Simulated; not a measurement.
**Run report: Cl, geometry relaxation (part 1 of 2)**

Cl (P6₃/mmc, 2 atoms in the cell), computed with DFT, PBE, PAW with the program's default frozen-core files, scalar-relativistic, no spin polarisation.

Its volume is 0.85 times that of the source entry. It belongs to a series of runs on one base structure; here: shape and atoms relaxed at 0.85 of the volume. Figures and captions count atoms from 1; the log counts them from 0 in places.

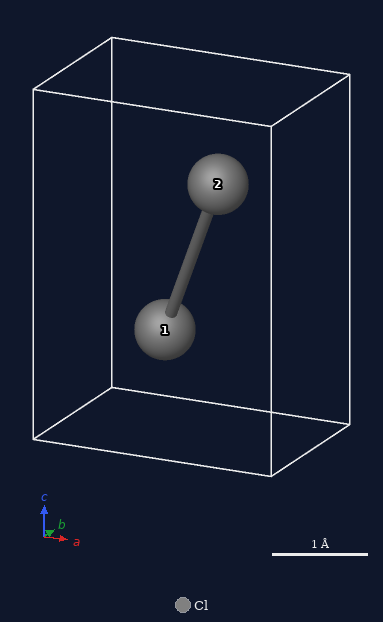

Figure 1. The starting structure (ball-and-stick view of the cell of the calculation, seen slightly off an axis; atoms are numbered from 1 in the order of the input). An atom can appear more than once, as a periodic image.

## Input file
```yaml
crystal:
  lattice:
    - [3.4719210622, 0.0, 0.0]
    - [-1.7359605311, 3.0067718398, 0.0]
    - [0.0, 0.0, 3.733594436]
  atoms:
    - { symbol: Cl, position: [0.3333333333, 0.6666666667, 0.25] }
    - { symbol: Cl, position: [0.6666666667, 0.3333333333, 0.75] }
kpoints:
  mp_grid: { grid: [14, 14, 8] }
scf:
  occupations: { method: fermi_dirac, width: 0.08 }
hamiltonian:
  xc: pbe
  pseudopotentials: { kind: paw }
output:
  forces: true
  stress: true
  write_density: true
  write_potential: true
  elf: true
  volumetric_format: npy
relax:
  f_tol: 0.005
  max_steps: 30
  cell: { stress_tol: 0.08, fix: [volume] }
```

Run on 1 thread of Arm Neoverse V1, 112 GiB of memory available, shared host.

Launched with:
```bash
dft run input.yaml --threads 1 --pin off --max-ram 2048MiB --backend cpu --events-out ev --progress --plain --runs-dir out
```

## Log
```
Engine: dft, aarch64-unknown-linux-gnu
Pseudopotentials: kind: paw
Pseudopotential: Cl, paw, valence charge 7, recommended cutoff 420 eV (normal), Cl.paw
Functional definition: PBE
  parameter kappa = 0.804
  parameter beta = 0.06672455060314922
  exchange = pbe_x(kappa = kappa, mu = beta*pi^2/3)
  correlation = pbe_c(beta = beta)
Crystal: 2 atoms, lattice volume = 38.976 Å³
Basis set: ecut = 420 eV, 775 PW (Γ), exchange–correlation on 48×48×50 points (8 copies of the dense FFT grid, shifted against one another)
Bands: 11, of which v1, the nominal top of the filled ones, is band 7 counted from 1 (6 counted from 0)
Symmetry: 24 space group operations
Space group: P63/mmc (ITA 194), of the structure as read, at distance tolerance 3.4e-5 Å
k-points: 120 of 1568
Non-local potential: Cl, projectors of the file, l = 0: 2, l = 1: 2, l = 2: 2
PAW form: soft (Blöchl's): semilocal exchange-correlation on the pseudo side does not see the compensation charge
PAW one-centre angular grid: Cl, 110 points (default); XC on 64 Gauss nodes
Initial density: superposition of atomic densities (neutral atoms: chi_scale 0, normalization atom), corrected by the library's trained network
Initial wavefunctions: pseudopotential atomic-orbital guess
Functional: x = pbe(κ = 0.804, μ = 0.2195149727645171), c = pbe(β = 0.06672455060314922)
SCF iter   1: F=—  HF=-2157.421072 eV  |F-HF|=—  |Δ(HF+E_count)|=         —  Δρ=5.59e-3  dr2=6.12e-3  ethr=1.77e-3  ⟨swp⟩=7.2  Hψ=8925  notcnv=0
preconditioner: auto → none  [metal: Δε(μ)=0.025 eV  Ē_g=13.774 eV  σ=0.080 eV  W_gap=0.08  n_scr=8 (ndim 8)  ℏωp=22.3 eV  f_vac=0.000  D(μ)=2.41/eV (n_scr^D=20)  sad-step TF]
SCF iter   2: F=—  HF=-2157.420327 eV  |F-HF|=—  |Δ(HF+E_count)|=   7.45e-4  Δρ=2.56e-3  dr2=1.43e-3  ethr=4.37e-5  ⟨swp⟩=1.1  Hψ=2303  notcnv=0
SCF iter   3: F=—  HF=-2157.420342 eV  |F-HF|=—  |Δ(HF+E_count)|=   1.49e-5  Δρ=2.42e-4  dr2=1.07e-5  ethr=1.02e-5  ⟨swp⟩=2.1  Hψ=2181  notcnv=0
SCF iter   4: F=—  HF=-2157.420359 eV  |F-HF|=—  |Δ(HF+E_count)|=   1.69e-5  Δρ=4.88e-5  dr2=8.61e-7  ethr=7.63e-8  ⟨swp⟩=2.2  Hψ=2110  notcnv=0
iter 5 did not close the SCF: its close was put off for the readings that it lacked (scf_convergence_deferred on its scf_iter line)
SCF iter   5: F=-2157.420359 eV  HF=-2157.420359 eV  |F-HF|=8.71e-9  |Δ(HF+E_count)|=   3.22e-7  Δρ=8.88e-6  dr2=2.05e-8  ethr=6.15e-9  ⟨swp⟩=2.1  Hψ=2146  notcnv=0
SCF iter   6: F=-2157.420359 eV  HF=-2157.420359 eV  |F-HF|=5.44e-10  |Δ(HF+E_count)|=   1.38e-8  Δρ=8.12e-7  dr2=1.64e-10  ethr=1.47e-10  ⟨swp⟩=4.9  Hψ=7298  notcnv=0
SCF 1 converged in 6 iterations: F = -2157.420359 eV  dr2 = 1.64e-10
  greatest PAW one-centre occupation: 0.926 electrons in one spin orbital (limit 2), on the Cl atom at site 1 (counted from 0), in its partial waves of l = 0
relax step   1: F+E_penalty+E_count = -2157.42035904 eV  Δ(F+E_penalty+E_count) = +0.000e0 eV  max|allowed force component| = 5.551e-17 eV/Å  Δτ_max = 0.0000 Å  P = +7.867 GPa  Ω = 38.976 Å³  fix = [volume]  reactions: volume +7.867 GPa  (6 SCF iters, dr2 threshold 1.00e-7 eV, accepted)
Basis set: ecut = 420 eV, 781 PW (Γ), exchange–correlation on 48×48×50 points (8 copies of the dense FFT grid, shifted against one another)
Initial density: handed on by an earlier stage of this run
Initial wavefunctions: those handed on with the density
iter 1 solved again at ethr=2.61e-5 eV; its pass at ethr=3.10e-3 eV (dr2=3.65e-3 eV) is discarded
SCF iter   1: F=—  HF=-2157.450767 eV  |F-HF|=—  |Δ(HF+E_count)|=         —  Δρ=3.81e-3  dr2=3.30e-3  ethr=2.61e-5  ⟨swp⟩=1.9  Hψ=11037  notcnv=0
preconditioner: auto → none  [metal: Δε(μ)=0.028 eV  Ē_g=13.737 eV  σ=0.080 eV  W_gap=0.09  n_scr=8 (ndim 8)  ℏωp=22.3 eV  f_vac=0.000  D(μ)=2.41/eV (n_scr^D=22)]
SCF iter   2: F=—  HF=-2157.449764 eV  |F-HF|=—  |Δ(HF+E_count)|=   1.00e-3  Δρ=1.15e-3  dr2=2.53e-4  ethr=2.35e-5  ⟨swp⟩=2.1  Hψ=2153  notcnv=0
SCF iter   3: F=—  HF=-2157.449725 eV  |F-HF|=—  |Δ(HF+E_count)|=   3.91e-5  Δρ=1.77e-4  dr2=5.61e-6  ethr=1.81e-6  ⟨swp⟩=2.1  Hψ=2190  notcnv=0
SCF iter   4: F=—  HF=-2157.449732 eV  |F-HF|=—  |Δ(HF+E_count)|=   7.08e-6  Δρ=1.43e-5  dr2=4.12e-8  ethr=4.01e-8  ⟨swp⟩=2.0  Hψ=2040  notcnv=0
iter 5 did not close the SCF: its close was put off for the readings that it lacked (scf_convergence_deferred on its scf_iter line)
SCF iter   5: F=-2157.449732 eV  HF=-2157.449732 eV  |F-HF|=6.86e-10  |Δ(HF+E_count)|=   3.75e-9  Δρ=1.86e-6  dr2=6.75e-10  ethr=2.94e-10  ⟨swp⟩=2.6  Hψ=2272  notcnv=0
SCF iter   6: F=-2157.449732 eV  HF=-2157.449732 eV  |F-HF|=5.00e-12  |Δ(HF+E_count)|=  8.00e-10  Δρ=2.25e-7  dr2=9.18e-12  ethr=4.82e-12  ⟨swp⟩=4.2  Hψ=6474  notcnv=0
SCF 2 converged in 6 iterations: F = -2157.449732 eV  dr2 = 9.18e-12
  greatest PAW one-centre occupation: 0.925 electrons in one spin orbital (limit 2), on the Cl atom at site 1 (counted from 0), in its partial waves of l = 0
relax step   2: F+E_penalty+E_count = -2157.44973188 eV  Δ(F+E_penalty+E_count) = -2.937e-2 eV  max|allowed force component| = 5.262e-17 eV/Å  Δτ_max = 0.0000 Å  P = +6.431 GPa  Ω = 38.976 Å³  energy of the carried Pulay correction = -8.843e-7 eV  fix = [volume]  reactions: volume +6.431 GPa  (6 SCF iters, dr2 threshold 2.00e-7 eV, accepted)
Basis set: ecut = 420 eV, 769 PW (Γ), exchange–correlation on 48×48×50 points (8 copies of the dense FFT grid, shifted against one another)
iter 1 solved again at ethr=8.67e-7 eV; its pass at ethr=3.10e-3 eV (dr2=1.21e-4 eV) is discarded
SCF iter   1: F=—  HF=-2157.450640 eV  |F-HF|=—  |Δ(HF+E_count)|=         —  Δρ=6.46e-4  dr2=1.09e-4  ethr=8.67e-7  ⟨swp⟩=2.1  Hψ=10407  notcnv=0
preconditioner: auto → none  [metal: Δε(μ)=0.011 eV  Ē_g=13.735 eV  σ=0.080 eV  W_gap=0.04  n_scr=8 (ndim 8)  ℏωp=22.3 eV  f_vac=0.000  D(μ)=2.45/eV (n_scr^D=22)]
SCF iter   2: F=—  HF=-2157.450608 eV  |F-HF|=—  |Δ(HF+E_count)|=   3.22e-5  Δρ=2.12e-4  dr2=9.08e-6  ethr=7.78e-7  ⟨swp⟩=2.0  Hψ=2155  notcnv=0
SCF iter   3: F=—  HF=-2157.450607 eV  |F-HF|=—  |Δ(HF+E_count)|=   1.99e-7  Δρ=4.48e-5  dr2=3.25e-7  ethr=6.48e-8  ⟨swp⟩=2.2  Hψ=2208  notcnv=0
iter 4 did not close the SCF: its close was put off for the readings that it lacked (scf_convergence_deferred on its scf_iter line)
SCF iter   4: F=-2157.450608 eV  HF=-2157.450608 eV  |F-HF|=4.00e-11  |Δ(HF+E_count)|=   2.04e-7  Δρ=1.70e-6  dr2=5.85e-10  ethr=2.32e-9  ⟨swp⟩=2.0  Hψ=2008  notcnv=0
iter 5 did not close the SCF: its close was put off for the readings that it lacked (scf_convergence_deferred on its scf_iter line)
SCF iter   5: F=-2157.450608 eV  HF=-2157.450608 eV  |F-HF|=2.05e-11  |Δ(HF+E_count)|=  8.46e-11  Δρ=3.00e-7  dr2=1.72e-11  ethr=4.18e-12  ⟨swp⟩=2.2  Hψ=2242  notcnv=0
SCF iter   6: F=-2157.450608 eV  HF=-2157.450608 eV  |F-HF|=9.09e-13  |Δ(HF+E_count)|=  2.23e-11  Δρ=3.88e-8  dr2=2.18e-13  ethr=1.00e-12  ⟨swp⟩=4.0  Hψ=5554  notcnv=0
SCF 3 converged in 6 iterations: F = -2157.450608 eV  dr2 = 2.18e-13
relax step   3: F+E_penalty+E_count = -2157.45060758 eV  Δ(F+E_penalty+E_count) = -8.757e-4 eV  max|allowed force component| = 1.850e-17 eV/Å  Δτ_max = 0.0000 Å  P = +6.139 GPa  Ω = 38.976 Å³  energy of the carried Pulay correction = -1.088e-6 eV  fix = [volume]  reactions: volume +6.139 GPa  (6 SCF iters, dr2 threshold 2.00e-7 eV, accepted)
Basis set: ecut = 420 eV, 769 PW (Γ), exchange–correlation on 48×48×54 points (8 copies of the dense FFT grid, shifted against one another)
Initial wavefunctions: pseudopotential atomic-orbital guess (no wavefunctions were taken with the density)
iter 1 solved again at ethr=3.10e-7 eV; its pass at ethr=3.10e-3 eV (dr2=4.35e-5 eV) is discarded
SCF iter   1: F=—  HF=-2157.450636 eV  |F-HF|=—  |Δ(HF+E_count)|=         —  Δρ=3.13e-5  dr2=2.92e-8  ethr=3.10e-7  ⟨swp⟩=2.8  Hψ=12156  notcnv=0
eigensolver tolerance schedule: the retry pair's looser diagonalisation over-reported the residual by 1485.82 of it (diagonalisation noise at 0.17 of the residual, at the tolerance the schedule requests for it); recorded, not acted on — ethr = c·dr2/N_el stays at c = 1.0e-1
preconditioner: auto → none  [metal: Δε(μ)=0.012 eV  Ē_g=13.737 eV  σ=0.080 eV  W_gap=0.04  n_scr=8 (ndim 8)  ℏωp=22.3 eV  f_vac=0.000  D(μ)=2.46/eV (n_scr^D=22)]
SCF iter   2: F=—  HF=-2157.450637 eV  |F-HF|=—  |Δ(HF+E_count)|=   1.05e-6  Δρ=1.57e-5  dr2=7.12e-9  ethr=2.09e-10  ⟨swp⟩=2.4  Hψ=2261  notcnv=0
iter 3 did not close the SCF: its close was put off for the readings that it lacked (scf_convergence_deferred on its scf_iter line)
SCF iter   3: F=-2157.450638 eV  HF=-2157.450638 eV  |F-HF|=2.56e-10  |Δ(HF+E_count)|=   5.62e-7  Δρ=5.01e-7  dr2=1.67e-11  ethr=5.09e-11  ⟨swp⟩=2.1  Hψ=2137  notcnv=0
iter 4 did not close the SCF: its close was put off for the readings that it lacked (scf_convergence_deferred on its scf_iter line)
SCF iter   4: F=-2157.450638 eV  HF=-2157.450638 eV  |F-HF|=4.55e-12  |Δ(HF+E_count)|=  2.46e-10  Δρ=1.06e-7  dr2=1.02e-12  ethr=1.00e-12  ⟨swp⟩=1.0  Hψ=1321  notcnv=0
iter 5 did not close the SCF: its close was put off for the readings that it lacked (scf_convergence_deferred on its scf_iter line)
SCF iter   5: F=-2157.450638 eV  HF=-2157.450638 eV  |F-HF|=4.55e-13  |Δ(HF+E_count)|=  5.00e-12  Δρ=7.14e-9  dr2=1.23e-14  ethr=1.00e-12  ⟨swp⟩=1.0  Hψ=1320  notcnv=0
iter 6 did not close the SCF: its close was put off for the readings that it lacked (scf_convergence_deferred on its scf_iter line)
SCF iter   6: F=-2157.450638 eV  HF=-2157.450638 eV  |F-HF|=4.55e-13  |Δ(HF+E_count)|=    0.00e0  Δρ=1.74e-9  dr2=6.76e-16  ethr=1.00e-12  ⟨swp⟩=1.0  Hψ=1320  notcnv=0
SCF iter   7: F=-2157.450638 eV  HF=-2157.450638 eV  |F-HF|=4.55e-13  |Δ(HF+E_count)|=    0.00e0  Δρ=5.13e-10  dr2=6.49e-17  ethr=1.00e-12  ⟨swp⟩=3.0  Hψ=4099  notcnv=0
SCF 4 converged in 7 iterations: F = -2157.450638 eV  dr2 = 6.49e-17
relax step   4: F+E_penalty+E_count = -2157.45063794 eV  Δ(F+E_penalty+E_count) = -3.036e-5 eV  max|allowed force component| = 1.850e-17 eV/Å  Δτ_max = 0.0000 Å  P = +6.141 GPa  Ω = 38.976 Å³  fix = [volume]  reactions: volume +6.141 GPa  stress off target by 7.20e-2 GPa on what of the cell is left free  SCF on the basis re-selected at this cell (its energy is not comparable with the rows above)  (7 SCF iters)
```

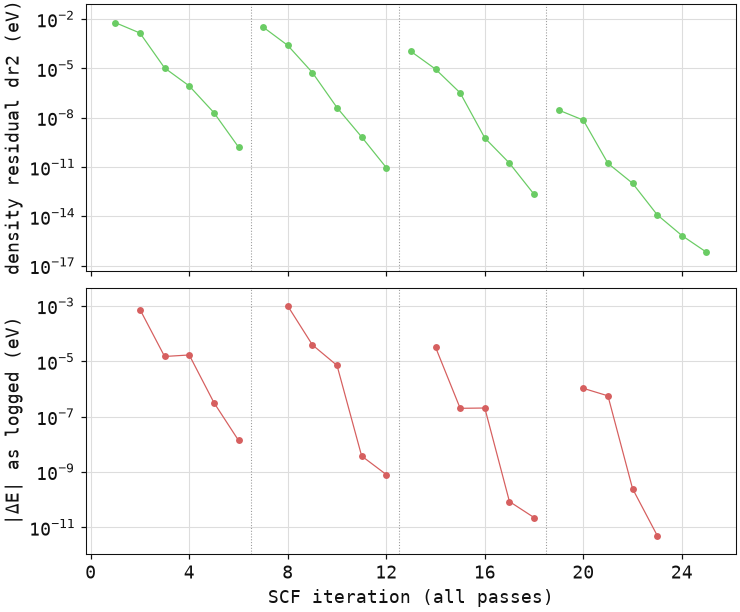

Figure 2. Convergence of the self-consistent field: density residual dr2 and size of the energy change against the SCF iteration. The dotted lines part the SCF passes of the relaxation: geometry steps, rejected trials and re-solves on a re-selected basis. The passes take 6, 6, 6 and 7 iterations.

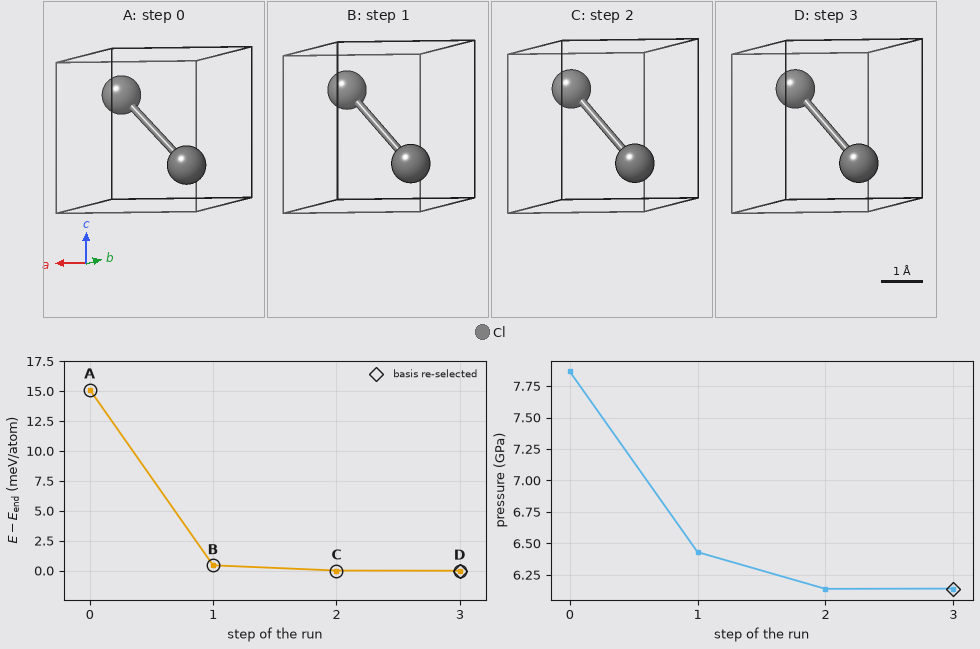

Figure 3. Frames of the relaxation (ball-and-stick view of the cell of the calculation, seen at an oblique angle) above the curves, on which the letters mark them (the first geometry is step 0 here and step 1 in the log).

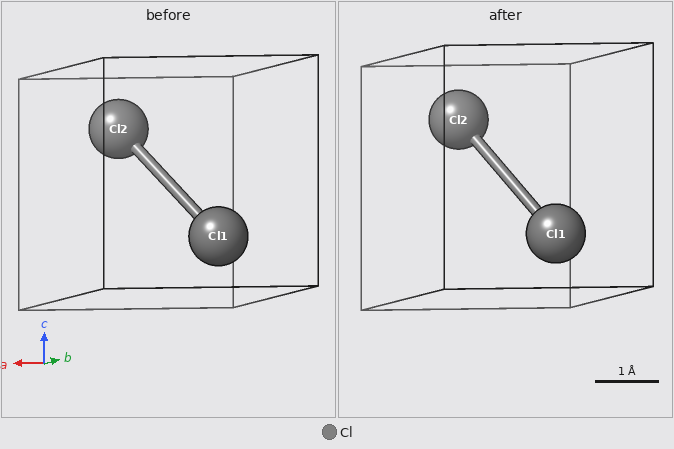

Figure 4. Before (left) and after (right) the relaxation, at one scale (ball-and-stick view of the cell of the calculation, seen at an oblique angle). Over 2 geometry steps the energy falls by 15.1 meV per atom. All forces vanish by symmetry, so only the cell relaxes. The pressure goes from 7.87 to 6.14 GPa. The atoms keep their places relative to the cell (all moves are under 0.005 Å). The drawn cell changes at constant volume: a = b 3.472 → 3.381 Å (−2.6 %), c 3.734 → 3.938 Å (+5.5 %). Among the contacts that change: Cl1–Cl2 2.739 → 2.772 Å. Among the angles that change: Cl2–Cl1–Cl2 85.9° → 90.5°, Cl2–Cl1–Cl2 78.7° → 75.1°. The space group stays P6_3/mmc (No. 194). A last SCF at the same geometry on a re-selected plane-wave basis shifts the energy by next to nothing (0.0 meV per atom). (Atoms are counted from 1 in the order of the input.)

The run behind this (2 atoms in its input) took 13 s of wall time on one thread of Arm Neoverse V1. The machine was shared, so the time is rough. The program was a development build.
